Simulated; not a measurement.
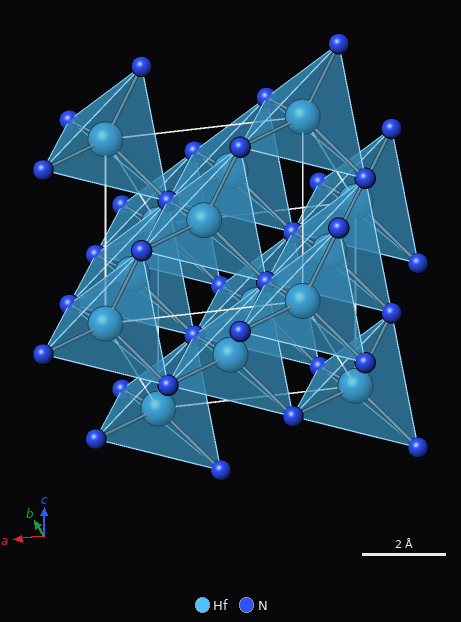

Fig. 1: The structure as given in the input (polyhedral view of the cell 4 times as large as that of the calculation, set on its symmetry axes, seen at an oblique angle; polyhedra are completed across the faces of the cell). An atom can appear more than once, as a periodic image.

Single-point calculation, with input and output: HfN

- system: HfN (2 atoms in the cell)
- method: DFT PBEsol, scalar-relativistic, plane waves, PAW, no spin polarisation

The structure was built on a prototype by a generator; it need not be a known phase.

## Log
```
Engine: dft, x86_64-unknown-linux-gnu
Pseudopotentials: kind: paw
Pseudopotential: Hf, paw, valence charge 26, recommended cutoff 420 eV (normal), Hf.paw
Pseudopotential: N, paw, valence charge 5, recommended cutoff 420 eV (normal), N.paw
Functional definition: PBEsol
  exchange = pbesol_x
  correlation = pbesol_c
Crystal: 2 atoms, lattice volume = 30.524 Å³
Basis set: ecut = 420 eV, 609 PW (Γ), exchange–correlation on 48×48×48 points (8 copies of the dense FFT grid, shifted against one another)
Bands: 20, of which v1, the nominal top of the filled ones, is band 16 counted from 1 (15 counted from 0)
Symmetry: 24 space group operations
Space group: F-43m (ITA 216), of the structure as read, at distance tolerance 3.1e-5 Å
k-points: 72 of 1728 (time reversal used)
Non-local potential: Hf, projectors of the file, l = 0: 3, l = 1: 2, l = 2: 2, l = 3: 3
Non-local potential: N, projectors of the file, l = 0: 2, l = 1: 2, l = 2: 1
PAW form: soft (Blöchl's): semilocal exchange-correlation on the pseudo side does not see the compensation charge
PAW frozen core: Hf, regenerated for the run's functional, and the local potential with it (the file was generated under x = pbe(κ = 0.804, μ = 0.2195149727645171), c = pbe(β = 0.06672455060314922))
PAW frozen core: N, regenerated for the run's functional, and the local potential with it (the file was generated under x = pbe(κ = 0.804, μ = 0.2195149727645171), c = pbe(β = 0.06672455060314922))
PAW one-centre angular grid: Hf, 590 points (default); XC on 64 Gauss nodes
PAW one-centre angular grid: N, 110 points (default); XC on 64 Gauss nodes
Initial density: superposition of atomic densities (neutral atoms: chi_scale 0, normalization atom), corrected by the library's trained network
Initial wavefunctions: pseudopotential atomic-orbital guess
Functional: x = pbesol(κ = 0.804, μ = 0.12345679012345678), c = pbesol(β = 0.046)
SCF iter   1: F=—  HF=-15979.533315 eV  |F-HF|=—  |Δ(HF+E_count)|=         —  Δρ=1.82e-2  dr2=1.12e-1  ethr=1.77e-3  ⟨swp⟩=4.6  Hψ=5578  notcnv=0
preconditioner: auto → Kerker (q_TF=auto, 2.735 Å⁻¹)  [metal: Δε(μ)=0.035 eV  Ē_g=18.180 eV  σ=0.050 eV  W_gap=0.34  n_scr=14 (ndim 8)  ℏωp=36.2 eV  f_vac=0.008  D(μ)=1.57/eV (n_scr^D=14)]
SCF iter   2: F=—  HF=-15979.507872 eV  |F-HF|=—  |Δ(HF+E_count)|=   2.54e-2  Δρ=3.29e-3  dr2=3.15e-3  ethr=3.61e-4  ⟨swp⟩=2.0  Hψ=2312  notcnv=0  defer=30
SCF iter   3: F=—  HF=-15979.507688 eV  |F-HF|=—  |Δ(HF+E_count)|=   1.84e-4  Δρ=1.65e-3  dr2=4.72e-4  ethr=1.02e-5  ⟨swp⟩=2.1  Hψ=1848  notcnv=0  defer=30
SCF iter   4: F=—  HF=-15979.507833 eV  |F-HF|=—  |Δ(HF+E_count)|=   1.45e-4  Δρ=5.70e-4  dr2=8.40e-5  ethr=1.52e-6  ⟨swp⟩=2.0  Hψ=2521  notcnv=0  defer=30
SCF iter   5: F=—  HF=-15979.507741 eV  |F-HF|=—  |Δ(HF+E_count)|=   9.24e-5  Δρ=2.09e-4  dr2=1.62e-5  ethr=2.71e-7  ⟨swp⟩=2.1  Hψ=2489  notcnv=0  defer=30
SCF iter   6: F=—  HF=-15979.507742 eV  |F-HF|=—  |Δ(HF+E_count)|=   1.13e-6  Δρ=9.53e-5  dr2=2.97e-6  ethr=5.22e-8  ⟨swp⟩=2.4  Hψ=2362  notcnv=0  defer=30
SCF iter   7: F=—  HF=-15979.507742 eV  |F-HF|=—  |Δ(HF+E_count)|=   4.81e-7  Δρ=2.52e-5  dr2=1.80e-7  ethr=9.57e-9  ⟨swp⟩=2.0  Hψ=2220  notcnv=0  defer=30
SCF iter   8: F=-15979.507741 eV  HF=-15979.507742 eV  |F-HF|=1.14e-8  |Δ(HF+E_count)|=   4.87e-8  Δρ=4.87e-6  dr2=9.71e-9  ethr=3.23e-10  ⟨swp⟩=6.3  Hψ=5749  notcnv=0
SCF 1 converged in 8 iterations: F = -15979.507741 eV  dr2 = 9.71e-9
  greatest PAW one-centre occupation: 0.998 electrons in one spin orbital (limit 2), on the Hf atom at site 0 (counted from 0), in its partial waves of l = 3
```

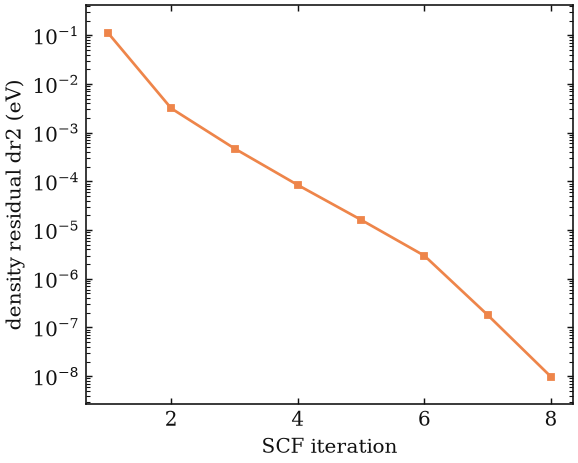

Fig. 2: Convergence of the self-consistent field: density residual dr2 against the SCF iteration. The residual falls at every step.

```
SCF converged after 8 iterations
Free energy (F): -15979.507741 eV
Harris-Foulkes:  -15979.507742 eV  (|F-HF|=1.14e-8)
Internal energy: -15979.505404 eV  (E = F + TS)
E sigma→0 (E₀):  -15979.506573 eV
Entropy (-TS):   -0.002337 eV (-1.169 meV/atom)
Fermi energy:    17.108766 eV
--- Per-component energies (eV) ---
  E_band       = -19.310046
  E_kinetic    = 550.641356
  E_local      = -5734.540980  (includes V_loc(G=0)·N_el)
  E_nonlocal   = -1192.623518
  E_hartree    = 2648.030230
  E_xc         = -356.147125
  E_vxc        = -340.617633  (∫ρ·V_xc dr)
  E_paw        = -6929.100495  (= ΣΔE_a)
  E_vpaw       = 1401.774003  (= ΣTr[D̂ρ^β])
  E_aug_tail   = 0.000090  (compensation charges beyond the density's cutoff)
  E_ewald      = -4967.044152
  E_core_change = 1.279190  (= ΣΔE_core)
  E_smearing   = -0.002337  (= −TS)
  E_closure    = 0.000000  (closes the sum)
  Σ components = -15979.507741   (vs F -15979.507741, Δ=0.00e0)
--- Forces (eV/Å), atoms counted from 1 ---
  atom   1  Hf     0.00000000    -0.00000000    -0.00000000
  atom   2  N     -0.00000000     0.00000000     0.00000000
  max |Σ_I F_I| component: 4.63e-17 eV/Å
--- Stress (GPa, compression-positive) ---
      -10.361913       0.000000      -0.000000
        0.000000     -10.361913       0.000000
       -0.000000       0.000000     -10.361913
  P = ⅓ Tr σ = -10.3619 GPa (-103.619 kbar)
--- Band table (eV; the first three rows and the last of 72) ---
  k-point 0: bands = ["-45.5037", "-14.0747", "-14.0747", "-14.0747", "0.9982", "4.5389", "4.5389", "4.5389", "4.6030", "4.6030", "4.6030", "4.6853", "11.7599", "11.7599", "11.7599", "16.3124", "19.1936", "19.1936", "23.4545", "23.4545"]
  k-point 1: bands = ["-45.5026", "-14.1041", "-14.0785", "-14.0785", "1.0748", "4.5392", "4.5404", "4.5404", "4.6004", "4.6004", "4.6031", "4.6880", "11.5992", "11.8095", "11.8095", "16.6854", "19.0832", "19.0832", "23.2696", "23.6038"]
  k-point 2: bands = ["-45.4993", "-14.1833", "-14.0888", "-14.0888", "1.2803", "4.5408", "4.5443", "4.5443", "4.5939", "4.5939", "4.6033", "4.6936", "11.2979", "11.9379", "11.9379", "17.5645", "18.8849", "18.8849", "22.8452", "23.8317"]
  k-point 71: bands = ["-45.4802", "-14.4096", "-14.3007", "-14.2198", "2.4268", "4.5472", "4.5593", "4.5694", "4.5723", "4.5734", "4.5883", "4.6518", "11.5280", "12.0684", "13.5491", "15.8090", "18.3905", "20.5003", "21.8965", "23.3456"]
```

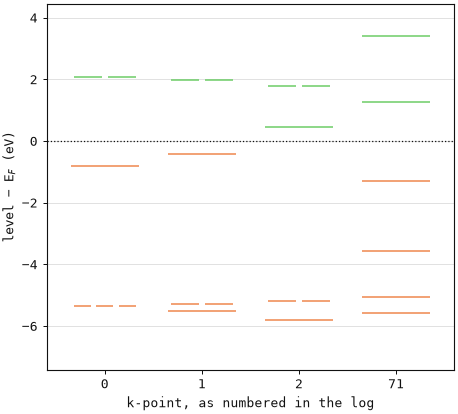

Fig. 3: Kohn–Sham levels near the Fermi level (dotted) at the few k-points that the log prints; levels within 0.02 eV of each other stand side by side. The system is metallic on the full mesh.

This output came from the following input.

## The input
```yaml
crystal:
  lattice:
    - [0.0, 2.4804826137, 2.4804826137]
    - [2.4804826137, 0.0, 2.4804826137]
    - [2.4804826137, 2.4804826137, 0.0]
  atoms:
    - { symbol: Hf, position: [0.0, 0.0, 0.0] }
    - { symbol: "N", position: [0.25, 0.25, 0.25] }
basis:
  ecutwfc: 420
  ecutrho_ratio: 4
kpoints:
  mp_grid: { grid: [12, 12, 12] }
hamiltonian:
  xc: pbesol
scf:
  occupations: { method: gaussian, width: 0.05 }
output:
  forces: true
  stress: true
  eigenvalues: true
```

Command:
```bash
dft run input.yaml --threads 4 --pin off --max-ram 8192MiB --backend cpu --events-out ev --progress --plain --runs-dir out
```

## Summary

| quantity | value |
| --- | --- |
| outcome | converged |
| space group (tolerance 0.01 Å) | F-43m (216) |
| electrons treated | 31 |
| free energy | −15979.5077 eV |
| Fermi energy | 17.109 eV |
| gap on the k-point mesh | none (metallic) |
| pressure | −10.36 GPa |
| largest force (length of the vector) | under 0.001 eV/Å |
| hardware | 4 threads of Intel Xeon @ 2.50GHz (Skylake/Cascade Lake), 189 GiB of memory available, shared host |
| wall time | 2.5 s (CPU time 7.4 s) |
| peak memory | 0.38 GiB |

## Remarks

Spin–orbit coupling is left out, which matters for Hf. The cell holds an odd number of electrons but the run has no spin polarisation, so a band is left half filled. The cell is under a tension of 10.4 GPa at this level, so it is not at its equilibrium volume.
